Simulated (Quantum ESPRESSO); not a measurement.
## Strain and the band edges of YSb (invented, zincblende type)

What does a small strain do to the gap and valleys of YSb (invented, zincblende type)? The cell was relaxed beforehand at this level; its volume lies 25.5 % under that of the starting entry.

Method: DFT PBE, scalar-relativistic, plane waves, SSSP efficiency pseudopotentials, in Quantum ESPRESSO 7.5.

## (1) Set-up

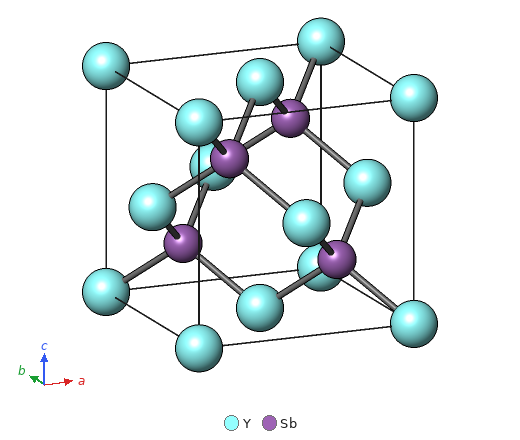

Start, viewed slightly off an axis; yttrium teal, antimony purple. This picture shows the conventional cell, with its axes. Bonds to atoms that aren't drawn are left out. Some periodic images of atoms are drawn too.

## (2) Ground state

The self-consistent density of the unstrained cell, on which its band runs build.

The input, scf.in:

```
&CONTROL
  calculation = 'scf'
  prefix      = 'x'
  outdir      = './tmp'
  pseudo_dir  = './pseudo'
  tprnfor     = .true.
  tstress     = .true.
/
&SYSTEM
  ibrav       = 0
  nat         = 2
  ntyp        = 2
  ecutwfc     = 45.0
  ecutrho     = 360.0
  occupations = 'fixed'
  nbnd        = 15
/
&ELECTRONS
  conv_thr         = 1.0d-12
  mixing_beta      = 0.7
  electron_maxstep = 100
/
ATOMIC_SPECIES
 Y      88.9058  Y.upf
 Sb    121.7600  Sb.upf
CELL_PARAMETERS angstrom
     0.000000000    3.474765714    3.474765714
     3.474765714    0.000000000    3.474765714
     3.474765714    3.474765714    0.000000000
ATOMIC_POSITIONS crystal
 Y      0.000000000   0.000000000   0.000000000
 Sb     0.250000000   0.250000000   0.250000000
K_POINTS automatic
 6 6 6 0 0 0
```

Started as:

```
$ OMP_NUM_THREADS=1 mpirun -n 4 pw.x -nk 4 -in scf.in > scf.out
```

The log of the run:

```text
Program PWSCF v.7.5

     This program is part of the open-source Quantum ESPRESSO suite
     for quantum simulation of materials; please cite
         "P. Giannozzi et al., J. Phys.:Condens. Matter 21 395502 (2009);
         "P. Giannozzi et al., J. Phys.:Condens. Matter 29 465901 (2017);
         "P. Giannozzi et al., J. Chem. Phys. 152 154105 (2020);
     in publications or presentations arising from this work. More details at

     Message from routine setup:
[...]
Computing stress (Cartesian axis) and pressure

     negative rho (up, down):  4.255E-02 0.000E+00
          total   stress  (Ry/bohr**3)                   (kbar)     P=       -1.17
  -0.00000793  -0.00000000  -0.00000000           -1.17       -0.00       -0.00
  -0.00000000  -0.00000793   0.00000000           -0.00       -1.17        0.00
  -0.00000000   0.00000000  -0.00000793           -0.00        0.00       -1.17

     Writing all to output data dir ./tmp/x.save/ :
     XML data file, charge density, pseudopotentials, collected wavefunctions

   JOB DONE.
[key lines of the parts left out:]
!    total energy              =    -272.54481300 Ry
convergence has been achieved in  15 iterations
```

Wall time 7.1 s (4 MPI ranks of AMD EPYC 9R45 (Zen 5), shared host); peak memory 0.14 GiB; 27 s of CPU time.

Numbers from this step:

```yaml
free_energy: -3708.1611 eV
energy_per_atom: -1854.0805 eV
volume_per_atom: 41.95 Å³
pressure: -0.1170 GPa
gap_on_the_ground_state_mesh: 1.469 eV
```

At this level the gap is 1.47 eV on the k-mesh of the self-consistent run, which can miss the band edges.

## (3) Curvature at the band edges

Central differences along 13 directions give the curvature at each extremum. Two step lengths are used, which the caption names.

The input, bands.in:

```
&CONTROL
  verbosity = 'high'
  calculation = 'bands'
  prefix      = 'x'
  outdir      = './tmp'
  pseudo_dir  = './pseudo'
/
&SYSTEM
  nbnd = 21
  ibrav       = 0
  nat         = 2
  ntyp        = 2
  ecutwfc     = 45.0
  ecutrho     = 360.0
  occupations = 'fixed'
/
&ELECTRONS
  diago_full_acc = .true.
  diago_thr_init = 1.0d-9
  conv_thr         = 1.0d-12
  mixing_beta      = 0.7
  electron_maxstep = 100
/
ATOMIC_SPECIES
 Y      88.9058  Y.upf
 Sb    121.7600  Sb.upf
CELL_PARAMETERS angstrom
     0.000000000    3.474765714    3.474765714
     3.474765714    0.000000000    3.474765714
     3.474765714    3.474765714    0.000000000
ATOMIC_POSITIONS crystal
 Y      0.000000000   0.000000000   0.000000000
 Sb     0.250000000   0.250000000   0.250000000
K_POINTS crystal
 106
   0.000000000 -0.500000000 -0.500000000 1
   0.000000000 -0.477878954 -0.477878954 1
   0.022121046 -0.500000000 -0.477878954 1
   0.022121046 -0.477878954 -0.500000000 1
   0.015641941 -0.484358059 -0.468716117 1
  -0.015641941 -0.484358059 -0.500000000 1
   0.015641941 -0.468716117 -0.484358059 1
  -0.015641941 -0.500000000 -0.484358059 1
      [... 98 more points cut here ...]
```

Started as:

```
$ OMP_NUM_THREADS=1 mpirun -n 4 pw.x -nk 4 -in bands.in > bands.out
```

The log of the run:

```text
[banner, memory and clock lines left out]
Program PWSCF v.7.5

     Atomic positions and unit cell read from directory:
     ./tmp/x.save/

     Message from routine setup:
     using ibrav=0 with symmetry is DISCOURAGED, use correct ibrav instead

     G-vector sticks info

     bravais-lattice index     =            0
     lattice parameter (alat)  =       9.2862  a.u.
     unit-cell volume          =     566.2434 (a.u.)^3
     number of atoms/cell      =            2
     number of atomic types    =            2
     number of electrons       =        26.00
[...]
8.7732   8.7732  12.0825  12.7923  14.8346

          k =-0.7071 0.0313 0.0000 (  2884 PWs)   bands (ev):

[...]
8.7659   8.7983  12.1119  12.7956  14.8225

          k =-0.7071 0.0000 0.0313 (  2884 PWs)   bands (ev):

[...]
8.7659   8.7983  12.1119  12.7956  14.8225

     [... levels at further points cut ...]
          k =-0.6710-0.0361-0.0361 (  2899 PWs)   bands (ev):

   -37.1494 -21.4822 -21.4821 -21.4773 -21.4632 -21.4617 -17.1436 -17.1186
   -17.1181  -1.9439   3.4478   5.2056   5.2408   6.7275   7.9234   8.5494
     8.8217   8.8290  12.0841  12.7929  14.7630

     XML data file, pseudopotentials, collected wavefunctions
```

Run time: 6.5 s. Hardware: 4 MPI ranks; peak memory 0.12 GiB.

This step gave:

```
gap                             : 1.468 eV
least direct gap at the extrema : 1.468 eV
```

Principal masses from central differences at 0.008 and 0.03 1/Å; none where several bands meet, where no mass tensor could be fitted or where the gap at the point is too small for a parabola; 0.04 and 0.08 1/Å away from Γ, extrapolated to zero step, since the plane-wave count jumps with k. Band extrema:

```tsv
band	point	k1	k2	k3	valleys in the zone	degeneracy	E - E_VBM (eV)	direct gap there (eV)	m1 (m_e)	m2 (m_e)	m3 (m_e)	DOS mass of one valley (m_e)	conductivity mass (m_e)	non-parabolicity (1/eV)
conduction	X	0	-0.5	-0.5	3	1	1.468	1.468	2.24	3.67	3.67	3.12	3.03	-
valence	X	0	-0.5	-0.5	3	2	0	1.468	-	-	-	-	-	-
```

The refined gap is 1.468 eV, within a few meV of the value on the ground-state mesh. Spin–orbit coupling is left out, and with these heavy atoms it can move the edges and change the masses.

## (4) Ground state of the strained cell: uniform, +1 %

Uniform scaling of the cell gives the volume potentials and the stiffness against it.

The cell differs from the one that the last finished run ended in (a 4.914 → 4.963 Å, b 4.914 → 4.963 Å, c 4.914 → 4.963 Å).

Changes to scf.in since step 2:

```diff
@@ -18,3 +18,3 @@
 &ELECTRONS
-  conv_thr         = 1.0d-12
+  conv_thr         = 1.0d-10
   mixing_beta      = 0.7
@@ -26,5 +26,5 @@
 CELL_PARAMETERS angstrom
-     0.000000000    3.474765714    3.474765714
-     3.474765714    0.000000000    3.474765714
-     3.474765714    3.474765714    0.000000000
+     0.000000000    3.509513371    3.509513371
+     3.509513371    0.000000000    3.509513371
+     3.509513371    3.509513371    0.000000000
 ATOMIC_POSITIONS crystal
```

Started as:

```
$ OMP_NUM_THREADS=1 mpirun -n 4 pw.x -nk 4 -in scf.in > scf.out
```

The log of the run:

```text
[banner, memory and clock lines left out]
Program PWSCF v.7.5

     Message from routine setup:
     using ibrav=0 with symmetry is DISCOURAGED, use correct ibrav instead

     G-vector sticks info

     bravais-lattice index     =            0
     lattice parameter (alat)  =       9.3791  a.u.
     unit-cell volume          =     583.4012 (a.u.)^3
     number of atoms/cell      =            2
     number of atomic types    =            2
     number of electrons       =        26.00
[...]
Total force =     0.000000     Total SCF correction =     0.000000

     Computing stress (Cartesian axis) and pressure

     negative rho (up, down):  4.290E-02 0.000E+00
          total   stress  (Ry/bohr**3)                   (kbar)     P=      -11.71
  -0.00007963  -0.00000000  -0.00000000          -11.71       -0.00       -0.00
  -0.00000000  -0.00007963  -0.00000000           -0.00      -11.71       -0.00
  -0.00000000  -0.00000000  -0.00007963           -0.00       -0.00      -11.71

     XML data file, charge density, pseudopotentials, collected wavefunctions
[key lines of the parts left out:]
!    total energy              =    -272.54417868 Ry
convergence has been achieved in  20 iterations
```

It took 9.1 s on 4 MPI ranks; peak memory 0.25 GiB; 35 s of CPU time.

The run ends at a pressure of -1.17 GPa.

## (5) Strained cell: uniform, +1 %

The levels at the band extrema in this cell.

The input, bands.in:

```
&CONTROL
  verbosity = 'high'
  calculation = 'bands'
  prefix      = 'x'
  outdir      = './tmp'
  pseudo_dir  = './pseudo'
/
&SYSTEM
  nbnd = 20
  ibrav       = 0
  nat         = 2
  ntyp        = 2
  ecutwfc     = 45.0
  ecutrho     = 360.0
  occupations = 'fixed'
/
&ELECTRONS
  diago_full_acc = .true.
  diago_thr_init = 1.0d-9
  conv_thr         = 1.0d-10
  mixing_beta      = 0.7
  electron_maxstep = 100
/
ATOMIC_SPECIES
 Y      88.9058  Y.upf
 Sb    121.7600  Sb.upf
CELL_PARAMETERS angstrom
     0.000000000    3.509513371    3.509513371
     3.509513371    0.000000000    3.509513371
     3.509513371    3.509513371    0.000000000
ATOMIC_POSITIONS crystal
 Y      0.000000000   0.000000000   0.000000000
 Sb     0.250000000   0.250000000   0.250000000
K_POINTS crystal
 6
   0.000000000  0.500000000  0.500000000 1
   0.500000000  0.000000000  0.500000000 1
   0.500000000  0.500000000  0.000000000 1
   0.000000000  0.500000000  0.500000000 1
   0.500000000  0.000000000  0.500000000 1
   0.500000000  0.500000000  0.000000000 1
```

Started as:

```
$ OMP_NUM_THREADS=1 mpirun -n 4 pw.x -nk 4 -in bands.in > bands.out
```

The log of the run:

```text
[banner, memory and clock lines left out]
Program PWSCF v.7.5

     Atomic positions and unit cell read from directory:
     ./tmp/x.save/

     Message from routine setup:
     using ibrav=0 with symmetry is DISCOURAGED, use correct ibrav instead

     G-vector sticks info

     bravais-lattice index     =            0
     lattice parameter (alat)  =       9.3791  a.u.
     unit-cell volume          =     583.4012 (a.u.)^3
     number of atoms/cell      =            2
     number of atomic types    =            2
     number of electrons       =        26.00
[...]
8.4240   8.4240  11.6217  12.3580

          k = 0.0000 0.0000 0.7071 (  2954 PWs)   bands (ev):

[...]
8.4240   8.4240  11.6217  12.3580

          k = 0.7071 0.0000 0.0000 (  2954 PWs)   bands (ev):

[...]
8.4240   8.4240  11.6217  12.3580

     [... levels at further points cut ...]
          k = 0.0000 0.0000 0.7071 (  2954 PWs)   bands (ev):

   -37.5172 -21.7497 -21.7497 -21.7456 -21.7326 -21.7313 -17.4968 -17.4750
   -17.4750  -2.1841   3.2161   4.9748   4.9748   6.4704   7.5707   8.2643
     8.4240   8.4240  11.6217  12.3580

     XML data file, pseudopotentials, collected wavefunctions
```

Wall time 2.1 s (4 MPI ranks); peak memory 0.25 GiB; 7.5 s of CPU time.

From the highest filled level of the list; bands 1 to 13 are filled. Levels at the listed points:

```tsv
k1	k2	k3	band 11 (eV)	band 12 (eV)	band 13 (eV)	band 14 (eV)	band 15 (eV)	band 16 (eV)
0	0.5	0.5	-1.759	0	0	1.496	2.596	3.289
0.5	0	0.5	-1.759	0	0	1.496	2.596	3.289
0.5	0.5	0	-1.759	0	0	1.496	2.596	3.289
0	0.5	0.5	-1.759	0	0	1.496	2.596	3.289
0.5	0	0.5	-1.759	0	0	1.496	2.596	3.289
0.5	0.5	0	-1.759	0	0	1.496	2.596	3.289
```

## (6) Ground state of the strained cell: uniform, -1 %

The opposite sign, so that central differences cancel the even orders.

The cell differs from the one that the last finished run ended in (a 4.963 → 4.865 Å, b 4.963 → 4.865 Å, c 4.963 → 4.865 Å).

Changes to scf.in since step 4:

```diff
@@ -26,5 +26,5 @@
 CELL_PARAMETERS angstrom
-     0.000000000    3.509513371    3.509513371
-     3.509513371    0.000000000    3.509513371
-     3.509513371    3.509513371    0.000000000
+     0.000000000    3.440018057    3.440018057
+     3.440018057    0.000000000    3.440018057
+     3.440018057    3.440018057    0.000000000
 ATOMIC_POSITIONS crystal
```

Started as:

```
$ OMP_NUM_THREADS=1 mpirun -n 4 pw.x -nk 4 -in scf.in > scf.out
```

The log of the run:

```text
[banner, memory and clock lines left out]
Program PWSCF v.7.5

     Message from routine setup:
     using ibrav=0 with symmetry is DISCOURAGED, use correct ibrav instead

     G-vector sticks info

     bravais-lattice index     =            0
     lattice parameter (alat)  =       9.1934  a.u.
     unit-cell volume          =     549.4254 (a.u.)^3
     number of atoms/cell      =            2
     number of atomic types    =            2
     number of electrons       =        26.00
[...]
Total force =     0.000000     Total SCF correction =     0.000000

     Computing stress (Cartesian axis) and pressure

     negative rho (up, down):  4.257E-02 0.000E+00
          total   stress  (Ry/bohr**3)                   (kbar)     P=       10.81
   0.00007346   0.00000000   0.00000000           10.81        0.00        0.00
   0.00000000   0.00007346   0.00000000            0.00       10.81        0.00
   0.00000000   0.00000000   0.00007346            0.00        0.00       10.81

     XML data file, charge density, pseudopotentials, collected wavefunctions
[key lines of the parts left out:]
!    total energy              =    -272.54413071 Ry
convergence has been achieved in  13 iterations
```

Wall time 6.4 s (4 MPI ranks); peak memory 0.25 GiB.

The run ends at a pressure of 1.08 GPa.

## (7) Strained cell: uniform, -1 %

Changes to bands.in since step 5:

```diff
@@ -27,5 +27,5 @@
 CELL_PARAMETERS angstrom
-     0.000000000    3.509513371    3.509513371
-     3.509513371    0.000000000    3.509513371
-     3.509513371    3.509513371    0.000000000
+     0.000000000    3.440018057    3.440018057
+     3.440018057    0.000000000    3.440018057
+     3.440018057    3.440018057    0.000000000
 ATOMIC_POSITIONS crystal
```

Started as:

```
$ OMP_NUM_THREADS=1 mpirun -n 4 pw.x -nk 4 -in bands.in > bands.out
```

The log of the run:

```text
[banner, memory and clock lines left out]
Program PWSCF v.7.5

     Atomic positions and unit cell read from directory:
     ./tmp/x.save/

     Message from routine setup:
     using ibrav=0 with symmetry is DISCOURAGED, use correct ibrav instead

     G-vector sticks info

     bravais-lattice index     =            0
     lattice parameter (alat)  =       9.1934  a.u.
     unit-cell volume          =     549.4254 (a.u.)^3
     number of atoms/cell      =            2
     number of atomic types    =            2
     number of electrons       =        26.00
[...]
9.1115   9.1115  12.6137  13.2430

          k = 0.0000 0.0000 0.7071 (  2778 PWs)   bands (ev):

[...]
9.1115   9.1115  12.6137  13.2430

          k = 0.7071 0.0000 0.0000 (  2778 PWs)   bands (ev):

[...]
9.1115   9.1115  12.6137  13.2430

     [... levels at further points cut ...]
          k = 0.0000 0.0000 0.7071 (  2778 PWs)   bands (ev):

   -36.7704 -21.2067 -21.2067 -21.2011 -21.1858 -21.1839 -16.7812 -16.7513
   -16.7513  -1.6833   3.6472   5.5363   5.5363   6.9737   8.2414   8.9462
     9.1115   9.1115  12.6137  13.2430

     XML data file, pseudopotentials, collected wavefunctions
```

It took 2.2 s on 4 MPI ranks; peak memory 0.25 GiB; 7.9 s of CPU time.

From the highest filled level of the list; bands 1 to 13 are filled. Levels at the listed points:

```tsv
k1	k2	k3	band 11 (eV)	band 12 (eV)	band 13 (eV)	band 14 (eV)	band 15 (eV)	band 16 (eV)
0	0.5	0.5	-1.889	0	0	1.437	2.705	3.41
0.5	0	0.5	-1.889	0	0	1.437	2.705	3.41
0.5	0.5	0	-1.889	0	0	1.437	2.705	3.41
0	0.5	0.5	-1.889	0	0	1.437	2.705	3.41
0.5	0	0.5	-1.889	0	0	1.437	2.705	3.41
0.5	0.5	0	-1.889	0	0	1.437	2.705	3.41
```

## (8) Ground state of the strained cell: along z, +1 %

A stretch along z lowers the symmetry: it can split degenerate edges and shift valleys on the z axis against those on x and y.

The cell differs from the one that the last finished run ended in (a 4.865 → 4.939 Å, b 4.865 → 4.939 Å, c 4.865 → 4.914 Å, γ 60.0 → 59.7°).

Changes to scf.in since step 6:

```diff
@@ -26,5 +26,5 @@
 CELL_PARAMETERS angstrom
-     0.000000000    3.440018057    3.440018057
-     3.440018057    0.000000000    3.440018057
-     3.440018057    3.440018057    0.000000000
+     0.000000000    3.474765714    3.509513371
+     3.474765714    0.000000000    3.509513371
+     3.474765714    3.474765714    0.000000000
 ATOMIC_POSITIONS crystal
```

Started as:

```
$ OMP_NUM_THREADS=1 mpirun -n 4 pw.x -nk 4 -in scf.in > scf.out
```

The log of the run:

```text
[banner, memory and clock lines left out]
Program PWSCF v.7.5

     Message from routine setup:
     using ibrav=0 with symmetry is DISCOURAGED, use correct ibrav instead

     G-vector sticks info

     bravais-lattice index     =            0
     lattice parameter (alat)  =       9.3328  a.u.
     unit-cell volume          =     571.9059 (a.u.)^3
     number of atoms/cell      =            2
     number of atomic types    =            2
     number of electrons       =        26.00
[...]
Total force =     0.000000     Total SCF correction =     0.000000

     Computing stress (Cartesian axis) and pressure

     negative rho (up, down):  4.267E-02 0.000E+00
          total   stress  (Ry/bohr**3)                   (kbar)     P=       -4.84
  -0.00003171   0.00000000   0.00000000           -4.66        0.00        0.00
  -0.00000000  -0.00003171  -0.00000000           -0.00       -4.66       -0.00
   0.00000000  -0.00000000  -0.00003530            0.00       -0.00       -5.19

     XML data file, charge density, pseudopotentials, collected wavefunctions
[key lines of the parts left out:]
!    total energy              =    -272.54473511 Ry
convergence has been achieved in  13 iterations
```

It took 7.8 s on 4 MPI ranks; peak memory 0.25 GiB; 30 s of CPU time.

The run ends at a pressure of -0.48 GPa.

## (9) Strained cell: along z, +1 %

Changes to bands.in since step 7:

```diff
@@ -27,5 +27,5 @@
 CELL_PARAMETERS angstrom
-     0.000000000    3.440018057    3.440018057
-     3.440018057    0.000000000    3.440018057
-     3.440018057    3.440018057    0.000000000
+     0.000000000    3.474765714    3.509513371
+     3.474765714    0.000000000    3.509513371
+     3.474765714    3.474765714    0.000000000
 ATOMIC_POSITIONS crystal
```

Started as:

```
$ OMP_NUM_THREADS=1 mpirun -n 4 pw.x -nk 4 -in bands.in > bands.out
```

The log of the run:

```text
[banner, memory and clock lines left out]
Program PWSCF v.7.5

     Atomic positions and unit cell read from directory:
     ./tmp/x.save/

     Message from routine setup:
     using ibrav=0 with symmetry is DISCOURAGED, use correct ibrav instead

     G-vector sticks info

     bravais-lattice index     =            0
     lattice parameter (alat)  =       9.3328  a.u.
     unit-cell volume          =     571.9059 (a.u.)^3
     number of atoms/cell      =            2
     number of atomic types    =            2
     number of electrons       =        26.00
[...]
8.6491   8.6511  11.9383  12.6386

          k = 0.0000 0.0000 0.7036 (  2922 PWs)   bands (ev):

[...]
8.6457   8.6457  11.9546  12.6681

          k = 0.7107 0.0000 0.0000 (  2910 PWs)   bands (ev):

[...]
8.6491   8.6511  11.9383  12.6386

     [... levels at further points cut ...]
          k = 0.0000 0.0000 0.7036 (  2922 PWs)   bands (ev):

   -37.2731 -21.5719 -21.5719 -21.5670 -21.5535 -21.5520 -17.2597 -17.2394
   -17.2394  -2.0247   3.3399   5.1793   5.1793   6.6215   7.7857   8.4889
     8.6457   8.6457  11.9546  12.6681

     XML data file, pseudopotentials, collected wavefunctions
```

Elapsed: 2.3 s, on 4 MPI ranks; peak memory 0.25 GiB.

From the highest filled level of the list; bands 1 to 13 are filled. Levels at the listed points:

```tsv
k1	k2	k3	band 11 (eV)	band 12 (eV)	band 13 (eV)	band 14 (eV)	band 15 (eV)	band 16 (eV)
0	0.5	0.5	-1.815	-0.041	-0.0264	1.462	2.61	3.308
0.5	0	0.5	-1.815	-0.041	-0.0264	1.462	2.61	3.308
0.5	0.5	0	-1.839	0	0	1.442	2.606	3.31
0	0.5	0.5	-1.815	-0.041	-0.0264	1.462	2.61	3.308
0.5	0	0.5	-1.815	-0.041	-0.0264	1.462	2.61	3.308
0.5	0.5	0	-1.839	0	0	1.442	2.606	3.31
```

(Continued in part 2 of 2.)

[Launcher and loader lines and one remark on files are left out of these logs.]

[Logs are printed without paths, hosts, clocks, repeated set-up lines and the standing remarks that a program may print on its own settings, such as how far it seeks lower states.]

[Hosts, paths, dates, database ids (printed as entryN), source tags and the programs' standing remarks are cut or masked in the printed files.]
